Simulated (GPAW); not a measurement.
## W chain with one N atom in line: current against bias, fitted and tested on a withheld row

System: W chain with one N atom in line, 16 W and 1 N in the cell. Cell as run: a = 9.000, b = 9.000, c = 37.198 Å, angles 90.0, 90.0, 90.0°, 17 atoms. From the study “A W chain with one N atom in line: relaxation, then transmission at several levels”.

Method: GPAW LCAO, PAW setups; relaxation of the junction within the symmetry of its start, lead ends held; GPAW LCAO, PAW setups; Landauer transmission from Green's functions with principal layers (ASE), zero bias (GPAW 26.7.0). Settings shared by all rows: DZP basis, PBE, grid spacing 0.18 Å, smearing width 0.1 eV, energies (-2, 2, 0.025) eV, broadening 0.0001 eV, 1×1×2 SCF mesh, 10 k-points along the leads, period 11.25 Å, temperature 300 K. The leads kept an estimated spacing and the cell its length, so the junction may be under some tension or compression. The geometry comes from the orbital basis, which tends to overbind, and kept the symmetry of the start, so a structure of lower symmetry may lie lower. The run had no spin polarisation, so a magnetic state, which chains and small molecules with open shells often have, wasn't tested. Spin-orbit coupling is left out, which matters for the heavy atoms here. The currents use the zero-bias T(E) throughout, which holds only while the bias is small against the distance to the nearest feature.

Current through one cell, from the zero-bias transmission. not self-consistent under bias; the bias window is split evenly.

Computed values, one withheld:

| bias (V) | current (μA) |
| --- | --- |
| 0.1 | 14.6 |
| 0.2 | 29.2 |
| 0.5 | 72.7 |
| 1 | 143.4 |
| 1.5 | ? |
| 2 | 277.9 |

Fit the rows given and predict the current at bias = 1.5 V.

**Law.** With a transmission fixed at zero bias and a window split evenly, the current is odd in the bias: the first term is the conductance and the next ones follow the change of the transmission across the window. In symbols, I = c1 V + c3 V³ + c5 V⁵, with current in μA.

**Fit.** Least squares on 5 rows gives c1 = 146.133, c3 = -3.045 and c5 = 0.3123.

| bias (V) | computed | fit | computed − fit |
| --- | --- | --- | --- |
| 0.1 | 14.6 | 14.61 | -0.01 |
| 0.2 | 29.2 | 29.20 | 0.00 |
| 0.5 | 72.7 | 72.70 | 0.00 |
| 1 | 143.4 | 143.40 | 0.00 |
| 2 | 277.9 | 277.90 | 0.00 |

In this fit the linear term is a conductance of 1.89 G₀ (G₀ = 77.48 μS).

**Prediction.** At bias = 1.5 V the law predicts 211.29 μA. The computed value is 211.5 μA, 0.21 above the prediction (0.1 % of it). The row lies between fitted rows, so this is an interpolation.

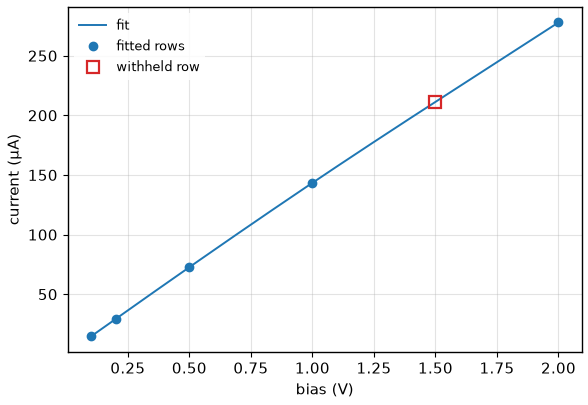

The rows, the fitted law and the withheld row.

Cost of the run (GPAW, transmission, PBE, LCAO, W16N, 17 atoms, k-mesh 1×1×2, basis dzp, transverse mesh 1×1): 4.5 min of wall time on 1 thread of Arm Neoverse V2, shared host.

[Hosts, paths, dates, database ids (printed as entryN), source tags and the programs' standing remarks are cut or masked in the printed files.]
